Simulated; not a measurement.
# Cooling Ta2O5 (98 atoms) from the melt by DFT dynamics, part 2 of 5

Aim: cool Ta2O5 (98 atoms) from the melt with forces from DFT, and see what structure freezes in.

Kohn-Sham DFT, PBE, PAW (set soft_2), plane waves.

The cell: 70 O and 28 Ta. Sampling is at Γ alone, for a cell whose shortest periodic width is 11 Å. Spin–orbit coupling is left out.

So far. Step 3 (Melting at 3400 K): Over the second half of 990 fs the temperature averages 3332 K with swings of 208 K r.m.s. From first frame to last O has the largest mean square displacement, 7.0 Å² at the end; the farthest move is 5.70 Å. By the end of the lags followed (0.49 ps), the least mobile element has a mean square displacement of 1.2 Å², too little over such short lags to show that the memory of the start is lost. The run spans 0.99 ps, too short for its means to be equilibrium values.

## 4. Liquid at 2550 K

The hot cell is sampled with a Nosé–Hoover thermostat, which disturbs diffusion little, and with stress on.

File input.yaml:

```yaml
crystal:
  lattice:
    - [11.1116, 0.0, 0.0]
    - [0.0, 11.1116, 0.0]
    - [0.0, 0.0, 11.1116]
  atoms:
    - { symbol: O, position: [0.11935, 0.0027, 0.13392] }
    - { symbol: O, position: [0.38019, 0.10164, 0.29306] }
    - { symbol: O, position: [0.22174, 0.50293, 0.43045] }
    - { symbol: O, position: [0.26625, 0.79099, 0.85623] }
    [... 88 atom lines left out ...]
    - { symbol: Ta, position: [0.89291, 0.70366, 0.17909] }
    - { symbol: Ta, position: [0.85892, 0.52714, 0.40829] }
    - { symbol: Ta, position: [0.49761, 0.66215, 0.07104] }
    - { symbol: Ta, position: [0.2087, 0.6495, 0.03378] }
    - { symbol: Ta, position: [0.8912, 0.15265, 0.94788] }
    - { symbol: Ta, position: [0.37396, 0.91228, 0.91127] }
kpoints:
  mp_grid: { grid: [1, 1, 1] }
hamiltonian:
  xc: pbe
scf:
  occupations: { method: fermi_dirac, width: 0.22 }
output:
  forces: true
  stress: true
md:
  timestep: 1.5
  n_steps: 680
  ensemble: nvt_nose_hoover
  temperature: 2550
  initial_velocities: maxwell_boltzmann
  seed: 426
```

Launch:

```console
$ dft run input.yaml --threads 32 --pin off --max-ram 143360MiB --backend cuda --events-out ev --progress --plain --runs-dir out
```

Numbers of over 12 decimals in the logs are rounded to 6 here.

What it wrote:

```text
[...]
Warning: output.stress: scf.convergence.dr2_threshold = 9.8e-8 eV (the default of an md: trajectory) is looser than the 9.8e-9 eV advised for a printed stress (1e-10 eV for each atom of the cell: 98). What an SCF threshold leaves in a stress goes as its square root, and in the free energy as the threshold itself, and one threshold admits the most on a small cell: [...]
[...]
Crystal: 98 atoms, lattice volume = 1371.923 Å³
Basis set: ecut = 420 eV, 26865 PW (Γ), exchange–correlation on 150×150×150 points (8 copies of the dense FFT grid, shifted against one another)
Bands: 511, of which v1, the nominal top of the filled ones, is band 392 counted from 1 (391 counted from 0)
Symmetry: 1 space group operations
k-points: 1
[...]
SCF iter   1: F=—  HF=-317857.491205 eV  |F-HF|=—  |Δ(HF+E_count)|=         —  Δρ=9.14e-3  dr2=1.63e0  ethr=1.77e-3  ⟨swp⟩=5.0  Hψ=1944  notcnv=0
[...]
SCF iter   2: F=—  HF=-317857.969296 eV  |F-HF|=—  |Δ(HF+E_count)|=   4.78e-1  Δρ=1.35e-2  dr2=4.47e0  ethr=2.08e-4  ⟨swp⟩=2.0  Hψ=983  notcnv=0  recentre
[...]
SCF iter  14: F=-317857.268994 eV  HF=-317857.268994 eV  |F-HF|=1.53e-8  |Δ(HF+E_count)|=   1.68e-8  Δρ=1.79e-6  dr2=3.95e-8  ethr=1.25e-11  ⟨swp⟩=4.0  Hψ=1318  notcnv=0
SCF 1 converged in 14 iterations: F = -317857.268994 eV  dr2 = 3.95e-8
[...]
md step     0: t =     0.00 fs  T =  2550.0 K  F+E_penalty+E_count = -317857.26899388 eV  E_kin = 31.972461 eV  conserved = -317825.29653314 eV  P_inst = 2.4516 GPa  (14 SCF iters)
[... from here on, the SCF cycles and remarks between the steps are left out ...]
md step    56: t =    84.00 fs  T =  2685.3 K  F+E_penalty+E_count = -317863.37147595 eV  E_kin = 33.668549 eV  conserved = -317825.32618897 eV  P_inst = 1.3612 GPa  (8 SCF iters)
md step   126: t =   189.00 fs  T =  2791.3 K  F+E_penalty+E_count = -317870.62802259 eV  E_kin = 34.998294 eV  conserved = -317825.37660009 eV  P_inst = 6.9373 GPa  (7 SCF iters)
md step   196: t =   294.00 fs  T =  2635.4 K  F+E_penalty+E_count = -317874.15379748 eV  E_kin = 33.042856 eV  conserved = -317825.37173195 eV  P_inst = 1.9448 GPa  (6 SCF iters)
md step   266: t =   399.00 fs  T =  2463.0 K  F+E_penalty+E_count = -317876.80544113 eV  E_kin = 30.881032 eV  conserved = -317825.37971799 eV  P_inst = 6.1846 GPa  (7 SCF iters)
md step   336: t =   504.00 fs  T =  2498.0 K  F+E_penalty+E_count = -317877.74119086 eV  E_kin = 31.320802 eV  conserved = -317825.37911426 eV  P_inst = 4.3885 GPa  (6 SCF iters)
md step   406: t =   609.00 fs  T =  2457.6 K  F+E_penalty+E_count = -317874.07798492 eV  E_kin = 30.814208 eV  conserved = -317825.34869899 eV  P_inst = -0.9080 GPa  (6 SCF iters)
md step   476: t =   714.00 fs  T =  2861.1 K  F+E_penalty+E_count = -317872.59626991 eV  E_kin = 35.873410 eV  conserved = -317825.36407731 eV  P_inst = 3.8811 GPa  (6 SCF iters)
md step   546: t =   819.00 fs  T =  2957.2 K  F+E_penalty+E_count = -317874.72197117 eV  E_kin = 37.078304 eV  conserved = -317825.38113805 eV  P_inst = 2.9651 GPa  (7 SCF iters)
md step   588: t =   882.00 fs  T =  2705.3 K  F+E_penalty+E_count = -317873.00674492 eV  E_kin = 33.920079 eV  conserved = -317825.37287988 eV  P_inst = 2.3460 GPa  (6 SCF iters)
md step   595: t =   892.50 fs  T =  2564.8 K  F+E_penalty+E_count = -317871.35710905 eV  E_kin = 32.157492 eV  conserved = -317825.35164162 eV  P_inst = 2.4557 GPa  (6 SCF iters)
md step   602: t =   903.00 fs  T =  2543.0 K  F+E_penalty+E_count = -317871.22430293 eV  E_kin = 31.884529 eV  conserved = -317825.36532749 eV  P_inst = 6.2371 GPa  (7 SCF iters)
md step   609: t =   913.50 fs  T =  2743.1 K  F+E_penalty+E_count = -317873.88017821 eV  E_kin = 34.392977 eV  conserved = -317825.39549226 eV  P_inst = 6.4340 GPa  (6 SCF iters)
md step   616: t =   924.00 fs  T =  2394.0 K  F+E_penalty+E_count = -317869.59381835 eV  E_kin = 30.016839 eV  conserved = -317825.35318023 eV  P_inst = 4.8037 GPa  (7 SCF iters)
md step   623: t =   934.50 fs  T =  2586.7 K  F+E_penalty+E_count = -317872.11119873 eV  E_kin = 32.432598 eV  conserved = -317825.37126592 eV  P_inst = 2.9199 GPa  (6 SCF iters)
md step   630: t =   945.00 fs  T =  2619.7 K  F+E_penalty+E_count = -317872.58925957 eV  E_kin = 32.846177 eV  conserved = -317825.35176532 eV  P_inst = 5.4223 GPa  (12 SCF iters)
md step   637: t =   955.50 fs  T =  2678.0 K  F+E_penalty+E_count = -317873.42933586 eV  E_kin = 33.577202 eV  conserved = -317825.36359130 eV  P_inst = 5.9362 GPa  (7 SCF iters)
md step   644: t =   966.00 fs  T =  2678.4 K  F+E_penalty+E_count = -317873.54501606 eV  E_kin = 33.582448 eV  conserved = -317825.35578672 eV  P_inst = 5.3944 GPa  (8 SCF iters)
md step   651: t =   976.50 fs  T =  2716.1 K  F+E_penalty+E_count = -317874.16633388 eV  E_kin = 34.055178 eV  conserved = -317825.36282014 eV  P_inst = 4.2477 GPa  (6 SCF iters)
md step   658: t =   987.00 fs  T =  2778.2 K  F+E_penalty+E_count = -317875.11767615 eV  E_kin = 34.833104 eV  conserved = -317825.36824027 eV  P_inst = 5.3032 GPa  (6 SCF iters)
md step   665: t =   997.50 fs  T =  2701.1 K  F+E_penalty+E_count = -317874.35114619 eV  E_kin = 33.866732 eV  conserved = -317825.36175595 eV  P_inst = 5.3885 GPa  (7 SCF iters)
md step   672: t =  1008.00 fs  T =  2603.8 K  F+E_penalty+E_count = -317873.34859111 eV  E_kin = 32.647430 eV  conserved = -317825.36486027 eV  P_inst = 2.9428 GPa  (7 SCF iters)
md step   679: t =  1018.50 fs  T =  2735.9 K  F+E_penalty+E_count = -317875.21211431 eV  E_kin = 34.303375 eV  conserved = -317825.36895577 eV  P_inst = 2.2968 GPa  (8 SCF iters)
md step   680: t =  1020.00 fs  T =  2768.9 K  F+E_penalty+E_count = -317875.65591810 eV  E_kin = 34.716981 eV  conserved = -317825.36827204 eV  P_inst = 2.3321 GPa  (12 SCF iters)
SCF converged after 12 iterations
Free energy (F): -317875.655918 eV
[...]
Internal energy: -317874.819931 eV  (E = F + TS)
E sigma→0 (E₀):  -317875.237925 eV
Entropy (-TS):   -0.835987 eV (-8.530 meV/atom)
Fermi energy:    8.429297 eV
[...]
--- Forces (eV/Å), atoms counted from 1 ---
[... 98 lines of forces left out ...]
  max |Σ_I F_I| component: 8.75e-5 eV/Å
--- Stress (GPa, compression-positive) ---
        2.311925       2.195146       0.897127
        2.195146      -0.393598       0.316620
        0.897127       0.316620      -3.114449
  P = ⅓ Tr σ = -0.3987 GPa (-3.987 kbar)
--- MD trajectory: 680 steps, t = 0.0 → 1020.0 fs ---
[...]
conserved energy: peak-to-peak 1.157e-1 eV (1.181e-3 eV/atom) over 1020.0 fs
```

Wall time 4.1 min (1 × NVIDIA GB200 with 32 threads of Arm Neoverse V2, shared host); peak memory 1.3 GiB; 21 min of CPU time.

That memory is the host's.

The program notes that the SCF threshold is loose for the stress.

Rows from the run:

| time (fs) | T (K) | potential (meV/atom) | conserved (meV/atom) |
| --- | --- | --- | --- |
| 0.0 | 2550 | 0.0 | 0.00 |
| 73.5 | 3101 | -105.5 | -0.66 |
| 145.5 | 2725 | -113.1 | -0.80 |
| 210.0 | 2929 | -160.9 | -0.62 |
| 283.5 | 2423 | -139.7 | -0.51 |
| 346.5 | 2576 | -195.0 | -0.92 |
| 420.0 | 2258 | -176.8 | -0.65 |
| 483.0 | 2413 | -200.1 | -0.81 |
| 546.0 | 2469 | -198.7 | -0.77 |
| 609.0 | 2458 | -171.5 | -0.53 |
| 682.5 | 2722 | -153.2 | -0.76 |
| 745.5 | 2778 | -142.5 | -0.55 |
| 819.0 | 2957 | -178.1 | -0.86 |
| 882.0 | 2705 | -160.6 | -0.78 |
| 955.5 | 2678 | -164.9 | -0.68 |
| 1020.0 | 2769 | -187.6 | -0.73 |

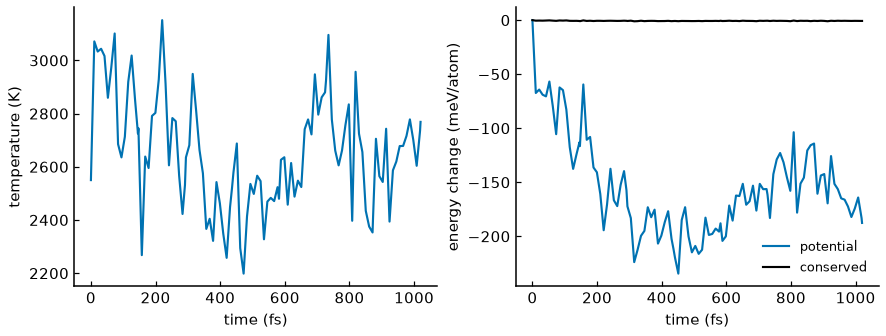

Temperature and energies against time.

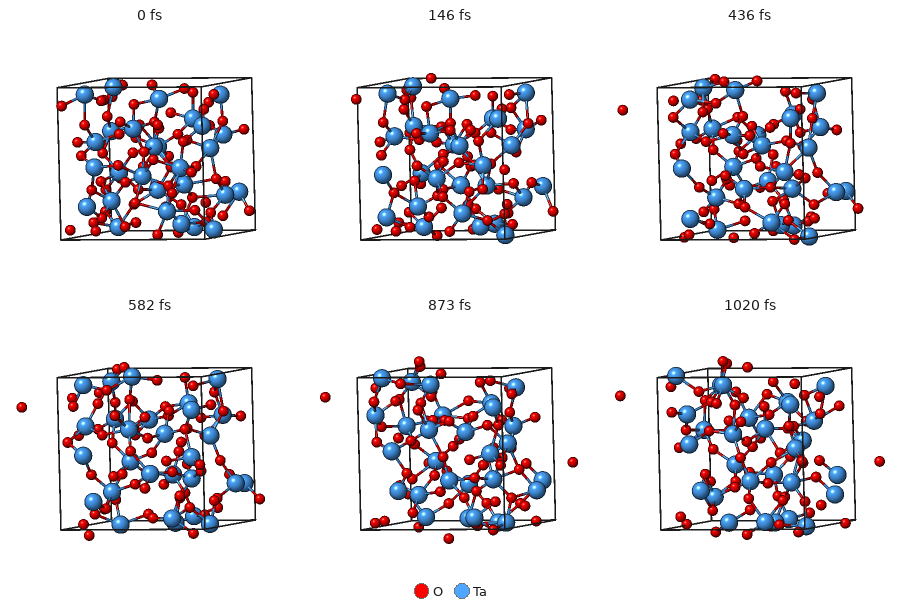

6 frames of the run. Bonds to atoms that aren't drawn are left out.

Mean square displacement from the first frame to the last: O 3.3 Å², Ta 1.4 Å².

Table of mean square displacement by time lag:

| time lag (fs) | O (Å²) | Ta (Å²) |
| --- | --- | --- |
| 2 | 9.4e-4 | 8.4e-5 |
| 64 | 0.414 | 0.105 |
| 106 | 0.536 | 0.204 |
| 171 | 0.713 | 0.320 |
| 234 | 0.868 | 0.408 |
| 276 | 0.981 | 0.465 |
| 340 | 1.15 | 0.553 |
| 404 | 1.33 | 0.639 |
| 446 | 1.44 | 0.696 |
| 510 | 1.62 | 0.786 |

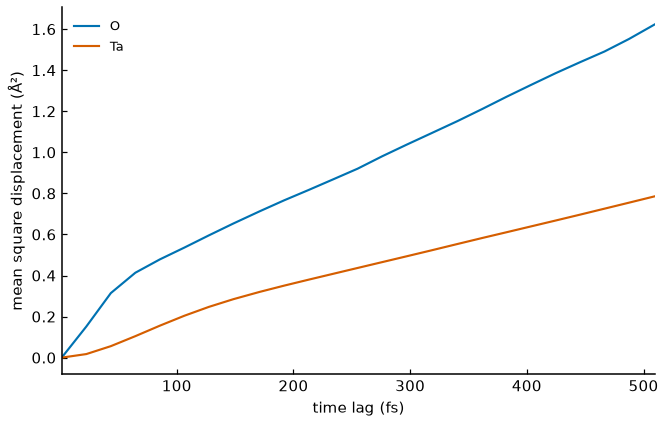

Mean square displacement, plotted against time lag.

The vibrational density of states has structure finer than the step of the table below, so its rows give means over 100 cm⁻¹, whole bins alone (the curve runs from 0 to 1489 cm⁻¹). Peaks (cm⁻¹: height): O 346.8: 1.43; Ta 102.0: 1.34.

From 545 steps of 1.5 fs, resolution about 41 cm-1. Table of vibrational density of states by wavenumber; means over each step; values in 1e-3 per cm⁻¹:

```
wavenumber (cm⁻¹)        O       Ta
              100    0.582     1.18
              200    0.966    0.621
              300     1.38    0.206
              400     1.26   0.0988
              500    0.921   0.0621
              600    0.715   0.0415
              700    0.529   0.0255
              800    0.361   0.0132
              900    0.248  0.00975
             1000   0.0910  0.00334
             1100   0.0414  0.00218
             1200   0.0211  0.00124
             1300   0.0114   7.3e-4
             1400  0.00724   4.8e-4
```

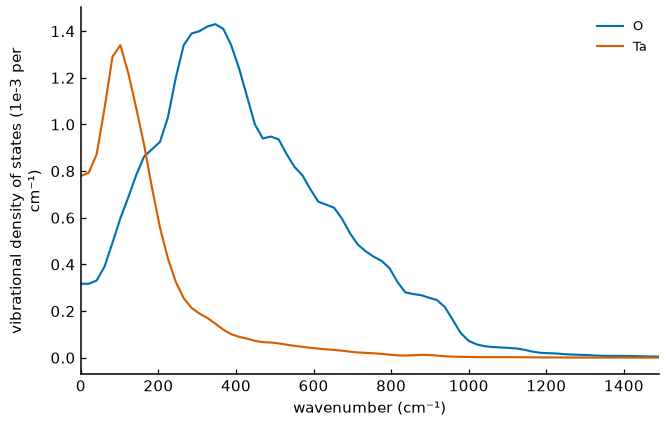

Vibrational density of states, plotted against wavenumber.

Over the second half of 1020 fs the temperature averages 2637 K with swings of 163 K r.m.s. The conserved energy stays within 1.2 meV/atom, peak to peak. From first frame to last O has the largest mean square displacement, 3.3 Å² at the end; the farthest move is 3.65 Å. By the end of the lags followed (0.51 ps), the least mobile element has a mean square displacement of 0.79 Å², too little over such short lags to show that the memory of the start is lost. The vibrational density of states (O) has its highest peak at 347 cm⁻¹. The run spans 1.02 ps, too short for its means to be equilibrium values.

## 5. Structure statistics late in the run

The g(r) is a mean over the second half; what follows it is taken at the last frame.

Density 7.49 g/cm³, 14.00 Å³ an atom.

Mean of 14 frames. g(r), total and by pair (bins of 0.2 Å):

```
r (Å)  total   O-O  O-Ta  Ta-Ta
 1.60   0.06  0.00  0.14   0.00
 1.80   1.32  0.00  3.23   0.00
 2.00   1.78  0.03  4.32   0.00
 2.20   1.00  0.39  1.96   0.00
 2.40   0.90  1.17  0.74   0.00
 2.60   1.06  1.73  0.46   0.00
 2.80   1.15  1.94  0.37   0.05
 3.00   0.98  1.59  0.29   0.60
 3.20   0.84  1.18  0.36   1.12
 3.40   0.86  0.95  0.53   1.96
 3.60   0.91  0.87  0.70   2.21
 3.80   1.02  0.85  1.01   2.19
 4.00   1.05  0.88  1.23   1.17
 4.20   1.00  0.77  1.33   0.75
 4.40   1.05  0.80  1.42   0.69
 4.60   0.98  0.78  1.29   0.67
 4.80   1.04  0.95  1.21   0.69
 5.00   1.03  1.11  0.99   0.70
 5.20   1.04  1.15  0.92   0.93
 5.40   1.00  1.12  0.85   0.99
```

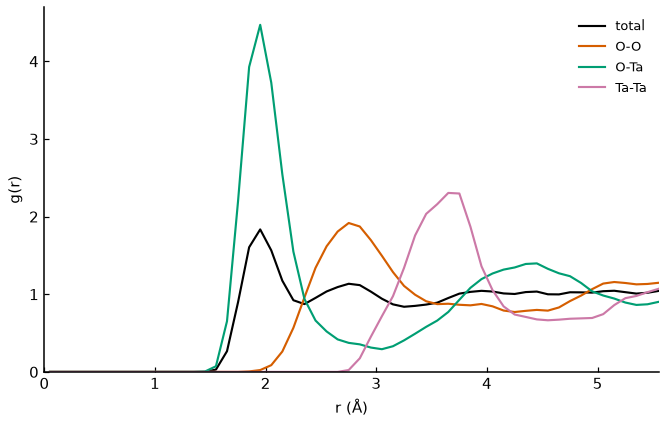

Pair distribution functions, lightly smoothed.

Bonds by pair of elements; cutoffs follow the first minimum of g(r), held within bounds set by covalent radii, and pairs that aren't listed don't count as bonded:

```csv
pair A-B,cutoff (Å),bonds,mean length (Å),spread (Å),shortest (Å),B about A,A about B
O-Ta,3.02,180,2.17,0.344,1.6,2.57,6.43
```

How many atoms have how many bonded neighbours:

```csv
element,mean,1,2,3,4,5,6,7,8
O,2.57,2,33,28,7,0,0,0,0
Ta,6.43,0,0,0,0,4,11,10,3
```

First main peaks of g(r), for some of the pairs, lie near 2.8 Å (O-O), 1.9 Å (O-Ta) and 3.6 Å (Ta-Ta). By these cutoffs 47 % of O atoms have 2 and 39 % of Ta atoms have 6 bonded neighbours.

(Continued in part 3 of 5.)

[Logs are printed without paths, hosts, clocks, repeated set-up lines and the standing remarks that a program may print on its own settings, such as how far it seeks lower states.]

[Hosts, paths, dates, database ids (printed as entryN), source tags and the programs' standing remarks are cut or masked in the printed files.]
